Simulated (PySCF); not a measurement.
# CuBr₆ (-3): ligand-field states

What do calculations give for the ligand-field states of CuBr₆ (-3)?

Programs: PySCF 2.14.0, with routines of our own; each step states its level. All values are computed. Atoms count from 0.

## Step 1: The system as given

7 atoms, charge -3, states of the metal's open shell are computed; geometry from: model geometry, bond lengths from ionic radii.

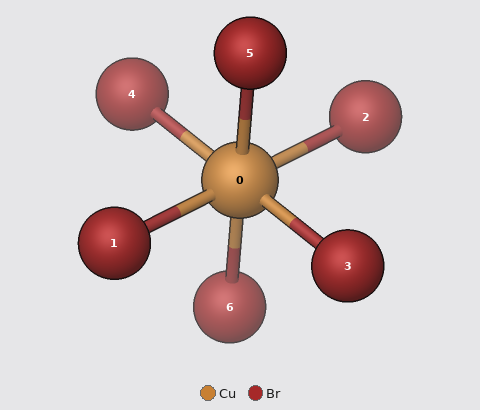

The starting geometry (copper orange, bromine red); sticks join atoms by distance alone.

## Step 2: Ligand-field states: state-averaged CASSCF in water

The job: settings as JSON, then the geometry in Å.

```
{"job": {"kind": "lf", "basis": {"metal": "x2c-TZVPall", "ligand": "x2c-SVPall"}, "nevpt": true, "solvent": "water"}, "charge": -3, "metal": "Cu", "open_shell": "d8"}
Cu     0.000000     0.000000     0.000000
Br     0.000000     0.000000     2.400000
Br     0.000000     0.000000    -2.400000
Br     2.400000     0.000000     0.000000
Br    -2.400000     0.000000     0.000000
Br     0.000000     2.400000     0.000000
Br    -0.000000    -2.400000     0.000000
```

Method: state-averaged CASSCF of the metal d shell, SC-NEVPT2 on the averaged canonical orbitals, state-interaction spin-orbit coupling.

Started as:

```bash
> OMP_NUM_THREADS=1 python lf_run.py task.json out
```

This one command runs all jobs of the session in turn.

The program printed:

```text
basis functions 240, electrons 242, active (8e, 5o)
stage 1: DIIS on the effective Fock matrix, level shift 0.30
cycle   1  E = -17273.7973351126  dE = -1.727e+04  max|g| = 2.143e+00
cycle   2  E = -17276.5536262852  dE = -2.756e+00  max|g| = 1.767e+00
cycle   3  E = -17277.2541608217  dE = -7.005e-01  max|g| = 1.020e+00
cycle   4  E = -17277.3367198433  dE = -8.256e-02  max|g| = 8.968e-02
cycle   5  E = -17277.2607036914  dE =  7.602e-02  max|g| = 1.747e-01
cycle   6  E = -17277.3292408298  dE = -6.854e-02  max|g| = 1.224e-01
cycle   7  E = -17277.2638104547  dE =  6.543e-02  max|g| = 1.707e-01
cycle   8  E = -17277.3464104688  dE = -8.260e-02  max|g| = 7.985e-02
cycle   9  E = -17277.2936484059  dE =  5.276e-02  max|g| = 1.531e-01
cycle  10  E = -17277.3344434230  dE = -4.080e-02  max|g| = 8.666e-02
cycle  11  E = -17277.2804141777  dE =  5.403e-02  max|g| = 1.463e-01
cycle  12  E = -17277.2556388662  dE =  2.478e-02  max|g| = 1.770e-01
cycle  13  E = -17277.3291979994  dE = -7.356e-02  max|g| = 1.532e-01
cycle  14  E = -17277.2187068562  dE =  1.105e-01  max|g| = 2.057e-01
cycle  15  E = -17277.3609208341  dE = -1.422e-01  max|g| = 1.411e-01
stage 2: quasi-Newton rotations from the point of smallest gradient
cycle  17  E = -17277.4169099939  dE = -7.050e-02  max|g| = 1.362e-01
cycle  18  E = -17277.4748955089  dE = -5.799e-02  max|g| = 5.990e-02
cycle  20  E = -17277.4969098436  dE = -2.201e-02  max|g| = 6.675e-02
cycle  21  E = -17277.5025114186  dE = -5.602e-03  max|g| = 3.659e-02
cycle  22  E = -17277.5039940386  dE = -1.483e-03  max|g| = 1.052e-02
cycle  23  E = -17277.5041553677  dE = -1.613e-04  max|g| = 3.321e-03
cycle  24  E = -17277.5041780039  dE = -2.264e-05  max|g| = 1.240e-03
cycle  25  E = -17277.5041809641  dE = -2.960e-06  max|g| = 3.742e-04
cycle  26  E = -17277.5041812642  dE = -3.002e-07  max|g| = 1.361e-04
cycle  27  E = -17277.5041813157  dE = -5.150e-08  max|g| = 3.375e-05
cycle  28  E = -17277.5041813178  dE = -2.074e-09  max|g| = 9.701e-06
converged average energy = -17277.5041813178

 mult deg   label        CASSCF/cm-1   NEVPT2/cm-1
   3   1   3A2g                0.0           0.0
   1   2   1Eg             12302.4       11118.1
   1   1   1A1g            21378.6       21964.1
   3   3   3T2g             6103.5       34409.9
   3   3   3T1g            13785.8       45747.8
   1   3   1T2g            20393.2       46399.2
   1   3   1T1g            25349.8       50195.2
   3   3   3T1g            28625.0       65134.2
   1   2   1Eg             42198.8       82288.1
   1   3   1T2g            42484.4       82421.9
   1   1   1A1g            71984.3       96935.5

spin-orbit levels / cm-1
      0.00  x3  3A2g 1.00
  11107.13  x2  1Eg 1.00
  21962.32  x1  1A1g 1.00
  34141.33  x2  3T2g 0.99
  34163.03  x3  3T2g 1.00
  34618.41  x3  3T2g 1.00
  34876.36  x1  3T2g 1.00
  45302.69  x1  3T1g 1.00
  45520.75  x3  3T1g 0.99
  46009.73  x3  3T1g 0.96 1T2g 0.04
  46074.11  x2  3T1g 0.99
  46409.97  x3  1T2g 0.96 3T1g 0.04
  50282.96  x3  1T1g 0.99
  65137.69  x1  3T1g 1.00
  65164.30  x2  3T1g 1.00
  65182.29  x3  3T1g 1.00
  65194.29  x3  3T1g 1.00
  82339.52  x2  1Eg 1.00
  82475.35  x3  1T2g 1.00
  97040.79  x1  1A1g 1.00
```

It took 73 s on 1 thread of Arm Neoverse V2, shared host; peak memory 0.83 GiB.

Warnings kept with the result: strongly covalent, metal-shell active space is small for this complex.

From this job:

```tsv
quantity	value
spin-orbit constant ζ	634 cm⁻¹
```

Powder susceptibility:

```tsv
T (K)	χT (cm³ K/mol)	μ(eff)
2	1.050	2.90
5	1.051	2.90
10	1.051	2.90
20	1.051	2.90
30	1.051	2.90
50	1.052	2.90
75	1.053	2.90
100	1.054	2.90
150	1.055	2.90
200	1.057	2.91
250	1.058	2.91
300	1.060	2.91
```

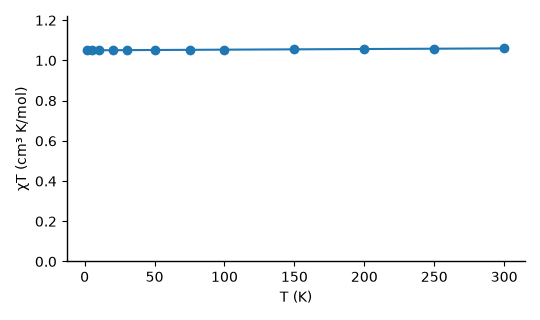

χT against temperature.

## Step 3: Ligand-field states: state-averaged CASSCF (bond length × 0.92) in water

The job: settings as JSON, then the geometry in Å.

```
{"job": {"kind": "lf", "basis": {"metal": "x2c-TZVPall", "ligand": "x2c-SVPall"}, "nevpt": true, "solvent": "water", "reuse": true}, "charge": -3, "metal": "Cu", "open_shell": "d8"}
Cu     0.000000     0.000000     0.000000
Br     0.000000     0.000000     2.208000
Br     0.000000     0.000000    -2.208000
Br     2.208000     0.000000     0.000000
Br    -2.208000     0.000000     0.000000
Br     0.000000     2.208000     0.000000
Br    -0.000000    -2.208000     0.000000
```

Method: state-averaged CASSCF of the metal d shell, SC-NEVPT2 on the averaged canonical orbitals, state-interaction spin-orbit coupling.

The program printed:

```text
basis functions 240, electrons 242, active (8e, 5o)
start from the orbitals of the previous structure
stage 1: DIIS on the effective Fock matrix, level shift 0.30
cycle   1  E = -17266.6869502342  dE = -1.727e+04  max|g| = 7.699e+00
cycle   2  E = -17276.5977831635  dE = -9.911e+00  max|g| = 5.477e-01
cycle   3  E = -17277.1328274876  dE = -5.350e-01  max|g| = 1.707e-01
cycle   4  E = -17277.2906029834  dE = -1.578e-01  max|g| = 9.113e-02
cycle   5  E = -17277.2814800408  dE =  9.123e-03  max|g| = 1.018e-01
cycle   6  E = -17277.3053530242  dE = -2.387e-02  max|g| = 3.485e-02
cycle   7  E = -17277.3067200837  dE = -1.367e-03  max|g| = 8.644e-02
cycle   8  E = -17277.2993744584  dE =  7.346e-03  max|g| = 8.419e-02
cycle   9  E = -17277.1638154543  dE =  1.356e-01  max|g| = 3.163e-01
cycle  10  E = -17277.0026600900  dE =  1.612e-01  max|g| = 5.119e-01
cycle  11  E = -17276.9477124320  dE =  5.495e-02  max|g| = 4.942e-01
cycle  12  E = -17276.9192292231  dE =  2.848e-02  max|g| = 6.014e-01
cycle  13  E = -17276.9085821430  dE =  1.065e-02  max|g| = 6.103e-01
cycle  14  E = -17276.9004639592  dE =  8.118e-03  max|g| = 6.169e-01
cycle  15  E = -17276.8863637982  dE =  1.410e-02  max|g| = 6.256e-01
stage 2: quasi-Newton rotations from the point of smallest gradient
cycle  17  E = -17277.3105406043  dE = -5.188e-03  max|g| = 3.340e-02
cycle  18  E = -17277.3116228222  dE = -1.082e-03  max|g| = 3.332e-02
cycle  19  E = -17277.3132984556  dE = -1.676e-03  max|g| = 5.944e-03
cycle  20  E = -17277.3134030919  dE = -1.046e-04  max|g| = 2.456e-03
cycle  21  E = -17277.3134296207  dE = -2.653e-05  max|g| = 1.049e-03
cycle  22  E = -17277.3134315996  dE = -1.979e-06  max|g| = 2.866e-04
cycle  23  E = -17277.3134317355  dE = -1.359e-07  max|g| = 8.121e-05
cycle  24  E = -17277.3134317468  dE = -1.131e-08  max|g| = 2.075e-05
cycle  25  E = -17277.3134317480  dE = -1.171e-09  max|g| = 2.818e-06
converged average energy = -17277.3134317480

 mult deg   label        CASSCF/cm-1   NEVPT2/cm-1
   3   1   3A2g                0.0           0.0
   1   2   1Eg             11335.9        9625.4
   1   1   1A1g            20504.2       18882.0
   3   3   3T2g            12272.5       41906.2
   3   3   3T1g            20923.5       50966.7
   1   3   1T2g            25295.1       52522.6
   1   3   1T1g            29777.1       56087.7
   3   3   3T1g            39770.7       80287.2
   1   3   1T2g            54305.5       95029.7
   1   2   1Eg             54160.7       95093.2
   1   1   1A1g            81130.6      108769.7

spin-orbit levels / cm-1
      0.00  x3  3A2g 1.00
   9620.69  x2  1Eg 1.00
  18881.01  x1  1A1g 1.00
  41623.50  x2  3T2g 0.99
  41649.28  x3  3T2g 1.00
  42102.28  x3  3T2g 0.99
  42363.54  x1  3T2g 1.00
  50935.92  x1  3T1g 1.00
  50956.55  x3  3T1g 0.99
  50968.04  x3  3T1g 0.96 1T2g 0.03
  51072.99  x2  3T1g 0.99
  52590.36  x3  1T2g 0.96 3T1g 0.04
  56152.36  x3  1T1g 0.99
  79849.46  x1  3T1g 1.00
  80110.35  x3  3T1g 1.00
  80506.28  x2  3T1g 1.00
  80510.37  x3  3T1g 1.00
  95076.72  x3  1T2g 1.00
  95133.27  x2  1Eg 1.00
 108859.88  x1  1A1g 1.00
```

Run time: 62 s. Hardware: 1 thread of Arm Neoverse V2, shared host; peak memory 0.77 GiB.

Warnings kept with the result: strongly covalent, metal-shell active space is small for this complex.

Key values:

```tsv
quantity	value
spin-orbit constant ζ	566 cm⁻¹
```

Powder susceptibility:

```tsv
T (K)	χT (cm³ K/mol)	μ(eff)
2	1.033	2.87
20	1.033	2.88
100	1.035	2.88
300	1.040	2.88
```

## Step 4: Ligand-field states: state-averaged CASSCF (bond length × 0.95) in water

The job: settings as JSON, then the geometry in Å.

```
{"job": {"kind": "lf", "basis": {"metal": "x2c-TZVPall", "ligand": "x2c-SVPall"}, "nevpt": true, "solvent": "water", "reuse": true}, "charge": -3, "metal": "Cu", "open_shell": "d8"}
Cu     0.000000     0.000000     0.000000
Br     0.000000     0.000000     2.280000
Br     0.000000     0.000000    -2.280000
Br     2.280000     0.000000     0.000000
Br    -2.280000     0.000000     0.000000
Br     0.000000     2.280000     0.000000
Br    -0.000000    -2.280000     0.000000
```

Method: state-averaged CASSCF of the metal d shell, SC-NEVPT2 on the averaged canonical orbitals, state-interaction spin-orbit coupling.

The program printed:

```text
basis functions 240, electrons 242, active (8e, 5o)
start from the orbitals of the previous structure
stage 1: DIIS on the effective Fock matrix, level shift 0.30
cycle   1  E = -17274.9695655790  dE = -1.727e+04  max|g| = 3.008e+00
cycle   2  E = -17277.2918295541  dE = -2.322e+00  max|g| = 3.096e-01
cycle   3  E = -17277.3497729397  dE = -5.794e-02  max|g| = 2.713e-01
cycle   4  E = -17277.3975657500  dE = -4.779e-02  max|g| = 1.232e-01
cycle   5  E = -17277.3471448864  dE =  5.042e-02  max|g| = 7.625e-02
cycle   6  E = -17277.0701404835  dE =  2.770e-01  max|g| = 4.231e-01
cycle   7  E = -17276.9281835257  dE =  1.420e-01  max|g| = 6.522e-01
cycle   8  E = -17276.9873838123  dE = -5.920e-02  max|g| = 6.413e-01
cycle   9  E = -17277.2176720992  dE = -2.303e-01  max|g| = 3.671e-01
cycle  10  E = -17277.1903972416  dE =  2.727e-02  max|g| = 4.123e-01
cycle  11  E = -17277.1723115176  dE =  1.809e-02  max|g| = 4.342e-01
cycle  12  E = -17277.0679852815  dE =  1.043e-01  max|g| = 5.369e-01
cycle  13  E = -17276.9032747584  dE =  1.647e-01  max|g| = 6.338e-01
cycle  14  E = -17276.8857470952  dE =  1.753e-02  max|g| = 7.205e-01
cycle  15  E = -17276.7986548742  dE =  8.709e-02  max|g| = 7.999e-01
stage 2: quasi-Newton rotations from the point of smallest gradient
cycle  17  E = -17277.3922005911  dE = -4.506e-02  max|g| = 9.282e-02
cycle  19  E = -17277.4033488183  dE = -1.115e-02  max|g| = 3.469e-02
cycle  20  E = -17277.4068434115  dE = -3.495e-03  max|g| = 1.874e-02
cycle  23  E = -17277.4073371105  dE = -4.937e-04  max|g| = 6.282e-03
cycle  24  E = -17277.4074552118  dE = -1.181e-04  max|g| = 1.263e-03
cycle  25  E = -17277.4074580415  dE = -2.830e-06  max|g| = 3.669e-04
cycle  26  E = -17277.4074583541  dE = -3.126e-07  max|g| = 1.157e-04
cycle  27  E = -17277.4074583910  dE = -3.695e-08  max|g| = 3.477e-05
cycle  28  E = -17277.4074583931  dE = -2.110e-09  max|g| = 5.646e-06
converged average energy = -17277.4074583931

 mult deg   label        CASSCF/cm-1   NEVPT2/cm-1
   3   1   3A2g                0.0           0.0
   1   2   1Eg             11807.9       10288.0
   1   1   1A1g            21011.2       20255.6
   3   3   3T2g             9557.6       38506.4
   3   3   3T1g            17959.8       48511.3
   1   3   1T2g            23198.1       49764.8
   1   3   1T1g            27881.5       53459.2
   3   3   3T1g            34640.6       73610.3
   1   2   1Eg             48831.6       89427.9
   1   3   1T2g            49041.2       89440.5
   1   1   1A1g            77044.7      103759.2

spin-orbit levels / cm-1
      0.00  x3  3A2g 1.00
  10281.12  x2  1Eg 1.00
  20254.25  x1  1A1g 1.00
  38228.89  x2  3T2g 0.99
  38253.68  x3  3T2g 1.00
  38707.55  x3  3T2g 1.00
  38967.44  x1  3T2g 1.00
  48315.81  x1  3T1g 1.00
  48416.19  x3  3T1g 0.99
  48616.13  x3  3T1g 0.96 1T2g 0.03
  48704.57  x2  3T1g 0.99
  49810.94  x3  1T2g 0.96 3T1g 0.03
  53531.84  x3  1T1g 0.99
  73348.73  x1  3T1g 1.00
  73523.06  x3  3T1g 1.00
  73756.06  x2  3T1g 1.00
  73768.07  x3  3T1g 1.00
  89471.83  x2  1Eg 1.00
  89490.15  x3  1T2g 1.00
 103855.06  x1  1A1g 1.00
```

It took 64 s on 1 thread of Arm Neoverse V2, shared host; peak memory 0.8 GiB.

Warnings kept with the result: strongly covalent, metal-shell active space is small for this complex.

In short:

```tsv
quantity	value
spin-orbit constant ζ	598 cm⁻¹
```

Powder susceptibility:

```tsv
T (K)	χT (cm³ K/mol)	μ(eff)
2	1.040	2.88
20	1.041	2.88
100	1.043	2.89
300	1.048	2.90
```

## Step 5: Ligand-field states: state-averaged CASSCF (bond length × 0.98) in water

The job: settings as JSON, then the geometry in Å.

```
{"job": {"kind": "lf", "basis": {"metal": "x2c-TZVPall", "ligand": "x2c-SVPall"}, "nevpt": true, "solvent": "water", "reuse": true}, "charge": -3, "metal": "Cu", "open_shell": "d8"}
Cu     0.000000     0.000000     0.000000
Br     0.000000     0.000000     2.352000
Br     0.000000     0.000000    -2.352000
Br     2.352000     0.000000     0.000000
Br    -2.352000     0.000000     0.000000
Br     0.000000     2.352000     0.000000
Br    -0.000000    -2.352000     0.000000
```

With the program's defaults for keys left out, this is: state-averaged CASSCF of the metal d shell, SC-NEVPT2 on the averaged canonical orbitals, state-interaction spin-orbit coupling.

The program printed:

```text
basis functions 240, electrons 242, active (8e, 5o)
start from the orbitals of the previous structure
stage 1: DIIS on the effective Fock matrix, level shift 0.30
cycle   1  E = -17275.6251213904  dE = -1.728e+04  max|g| = 2.698e+00
cycle   2  E = -17277.3910549355  dE = -1.766e+00  max|g| = 3.271e-01
cycle   3  E = -17277.3637910342  dE =  2.726e-02  max|g| = 7.763e-02
cycle   4  E = -17277.4368191551  dE = -7.303e-02  max|g| = 8.166e-02
cycle   5  E = -17277.4288434280  dE =  7.976e-03  max|g| = 8.358e-02
cycle   6  E = -17277.4386876615  dE = -9.844e-03  max|g| = 5.850e-02
cycle   7  E = -17277.4440730266  dE = -5.385e-03  max|g| = 4.308e-02
cycle   8  E = -17277.4495929568  dE = -5.520e-03  max|g| = 3.347e-02
cycle   9  E = -17277.4560689352  dE = -6.476e-03  max|g| = 2.429e-02
cycle  10  E = -17277.4604831086  dE = -4.414e-03  max|g| = 2.392e-02
cycle  11  E = -17277.3171671948  dE =  1.433e-01  max|g| = 3.521e-01
cycle  12  E = -17277.0938294922  dE =  2.233e-01  max|g| = 6.031e-01
cycle  13  E = -17277.0728297912  dE =  2.100e-02  max|g| = 5.870e-01
cycle  14  E = -17277.1308466712  dE = -5.802e-02  max|g| = 4.878e-01
cycle  15  E = -17277.1296068850  dE =  1.240e-03  max|g| = 4.690e-01
stage 2: quasi-Newton rotations from the point of smallest gradient
cycle  17  E = -17277.4675407624  dE = -7.058e-03  max|g| = 2.563e-02
cycle  18  E = -17277.4691079532  dE = -1.567e-03  max|g| = 7.248e-02
cycle  19  E = -17277.4720947673  dE = -2.987e-03  max|g| = 3.729e-02
cycle  20  E = -17277.4726300687  dE = -5.353e-04  max|g| = 5.139e-03
cycle  21  E = -17277.4727218005  dE = -9.173e-05  max|g| = 1.385e-03
cycle  22  E = -17277.4727363105  dE = -1.451e-05  max|g| = 4.241e-04
cycle  23  E = -17277.4727389847  dE = -2.674e-06  max|g| = 2.385e-04
cycle  24  E = -17277.4727390507  dE = -6.603e-08  max|g| = 9.333e-05
cycle  25  E = -17277.4727390596  dE = -8.928e-09  max|g| = 1.168e-05
cycle  26  E = -17277.4727390603  dE = -6.257e-10  max|g| = 5.262e-06
converged average energy = -17277.4727390603

 mult deg   label        CASSCF/cm-1   NEVPT2/cm-1
   3   1   3A2g                0.0           0.0
   1   2   1Eg             12152.2       10828.8
   1   1   1A1g            21303.9       21371.5
   3   3   3T2g             7362.7       35796.2
   3   3   3T1g            15360.7       46659.7
   1   3   1T2g            21447.8       47544.9
   1   3   1T1g            26307.2       51320.6
   3   3   3T1g            30727.3       68078.0
   1   2   1Eg             44567.2       84762.2
   1   3   1T2g            44827.3       84847.1
   1   1   1A1g            73796.7       99405.0

spin-orbit levels / cm-1
      0.00  x3  3A2g 1.00
  10819.46  x2  1Eg 1.00
  21369.87  x1  1A1g 1.00
  35524.09  x2  3T2g 0.99
  35547.14  x3  3T2g 1.00
  36001.97  x3  3T2g 1.00
  36260.63  x1  3T2g 1.00
  46305.99  x1  3T1g 1.00
  46481.47  x3  3T1g 0.99
  46863.59  x3  3T1g 0.96 1T2g 0.03
  46936.98  x2  3T1g 0.99
  47569.51  x3  1T2g 0.96 3T1g 0.04
  51402.25  x3  1T1g 0.99
  67984.65  x1  3T1g 1.00
  68076.53  x3  3T1g 1.00
  68151.08  x2  3T1g 1.00
  68173.51  x3  3T1g 1.00
  84810.72  x2  1Eg 1.00
  84899.16  x3  1T2g 1.00
  99506.68  x1  1A1g 1.00
```

Run time: 60 s. Hardware: 1 thread of Arm Neoverse V2, shared host; peak memory 0.8 GiB.

Warnings kept with the result: strongly covalent, metal-shell active space is small for this complex.

From this job:

```tsv
quantity	value
spin-orbit constant ζ	622 cm⁻¹
```

Powder susceptibility:

```tsv
T (K)	χT (cm³ K/mol)	μ(eff)
2	1.047	2.89
20	1.047	2.89
100	1.050	2.90
300	1.056	2.90
```

## Step 6: Ligand-field states: state-averaged CASSCF (bond length × 1.02) in water

The job: settings as JSON, then the geometry in Å.

```
{"job": {"kind": "lf", "basis": {"metal": "x2c-TZVPall", "ligand": "x2c-SVPall"}, "nevpt": true, "solvent": "water", "reuse": true}, "charge": -3, "metal": "Cu", "open_shell": "d8"}
Cu     0.000000     0.000000     0.000000
Br     0.000000     0.000000     2.448000
Br     0.000000     0.000000    -2.448000
Br     2.448000     0.000000     0.000000
Br    -2.448000     0.000000     0.000000
Br     0.000000     2.448000     0.000000
Br    -0.000000    -2.448000     0.000000
```

Level: state-averaged CASSCF of the metal d shell, SC-NEVPT2 on the averaged canonical orbitals, state-interaction spin-orbit coupling.

The program printed:

```text
basis functions 240, electrons 242, active (8e, 5o)
start from the orbitals of the previous structure
stage 1: DIIS on the effective Fock matrix, level shift 0.30
cycle   1  E = -17275.2358793968  dE = -1.728e+04  max|g| = 3.262e+00
cycle   2  E = -17277.4228616316  dE = -2.187e+00  max|g| = 3.407e-01
cycle   3  E = -17277.4863876383  dE = -6.353e-02  max|g| = 8.566e-02
cycle   4  E = -17277.4747643242  dE =  1.162e-02  max|g| = 3.015e-01
cycle   5  E = -17277.4768413406  dE = -2.077e-03  max|g| = 1.465e-01
cycle   6  E = -17277.5092985403  dE = -3.246e-02  max|g| = 4.179e-02
cycle   7  E = -17277.4283036356  dE =  8.099e-02  max|g| = 2.565e-01
cycle   8  E = -17277.2880117549  dE =  1.403e-01  max|g| = 4.671e-01
cycle   9  E = -17276.9706762015  dE =  3.173e-01  max|g| = 7.676e-01
cycle  10  E = -17276.7903002963  dE =  1.804e-01  max|g| = 8.932e-01
cycle  11  E = -17276.7452242713  dE =  4.508e-02  max|g| = 8.610e-01
cycle  12  E = -17276.7526520701  dE = -7.428e-03  max|g| = 9.042e-01
cycle  13  E = -17276.7835872312  dE = -3.094e-02  max|g| = 8.730e-01
cycle  14  E = -17276.8293338530  dE = -4.575e-02  max|g| = 7.544e-01
cycle  15  E = -17276.8499212735  dE = -2.059e-02  max|g| = 7.393e-01
stage 2: quasi-Newton rotations from the point of smallest gradient
cycle  17  E = -17277.5112728740  dE = -1.974e-03  max|g| = 1.567e-01
cycle  18  E = -17277.5252992107  dE = -1.403e-02  max|g| = 2.701e-02
cycle  19  E = -17277.5265613360  dE = -1.262e-03  max|g| = 7.811e-03
cycle  20  E = -17277.5268620829  dE = -3.007e-04  max|g| = 4.710e-03
cycle  21  E = -17277.5269209848  dE = -5.890e-05  max|g| = 2.288e-03
cycle  22  E = -17277.5269322398  dE = -1.126e-05  max|g| = 1.104e-03
cycle  23  E = -17277.5269341255  dE = -1.886e-06  max|g| = 5.288e-04
cycle  24  E = -17277.5269345123  dE = -3.868e-07  max|g| = 1.870e-04
cycle  25  E = -17277.5269345424  dE = -3.006e-08  max|g| = 4.946e-05
cycle  26  E = -17277.5269345452  dE = -2.859e-09  max|g| = 1.405e-05
cycle  27  E = -17277.5269345454  dE = -1.564e-10  max|g| = 3.392e-06
converged average energy = -17277.5269345454

 mult deg   label        CASSCF/cm-1   NEVPT2/cm-1
   3   1   3A2g                0.0           0.0
   1   2   1Eg             12388.0       11347.2
   1   1   1A1g            21361.7       22439.6
   3   3   3T2g             4957.2       33352.2
   3   3   3T1g            12313.8       45084.1
   1   3   1T2g            19383.8       45511.8
   1   3   1T1g            24418.7       49303.4
   3   3   3T1g            26815.0       62780.2
   1   2   1Eg             40128.6       80314.1
   1   3   1T2g            40433.0       80498.3
   1   1   1A1g            70377.1       94780.2

spin-orbit levels / cm-1
      0.00  x3  3A2g 1.00
  11334.75  x2  1Eg 1.00
  22437.70  x1  1A1g 1.00
  33086.76  x2  3T2g 0.99
  33107.11  x3  3T2g 1.00
  33562.86  x3  3T2g 1.00
  33820.22  x1  3T2g 1.00
  44562.38  x1  3T1g 1.00
  44815.26  x3  3T1g 0.99
  45393.88  x3  3T1g 0.92 1T2g 0.07
  45451.66  x2  3T1g 0.99
  45511.17  x3  1T2g 0.92 3T1g 0.07
  49397.02  x3  1T1g 0.99
  62773.81  x2  3T1g 1.00
  62811.20  x3  3T1g 0.99
  62864.44  x1  3T1g 1.00
  62869.88  x3  3T1g 1.00
  80368.18  x2  1Eg 1.00
  80552.77  x3  1T2g 1.00
  94888.84  x1  1A1g 1.00
```

Run time: 61 s. Hardware: 1 thread of Arm Neoverse V2, shared host; peak memory 0.79 GiB.

Warnings kept with the result: strongly covalent, metal-shell active space is small for this complex.

In short:

```tsv
quantity	value
spin-orbit constant ζ	644 cm⁻¹
```

Powder susceptibility:

```tsv
T (K)	χT (cm³ K/mol)	μ(eff)
2	1.054	2.90
20	1.054	2.90
100	1.057	2.91
300	1.064	2.92
```

(Continued in part 2 of 2.)
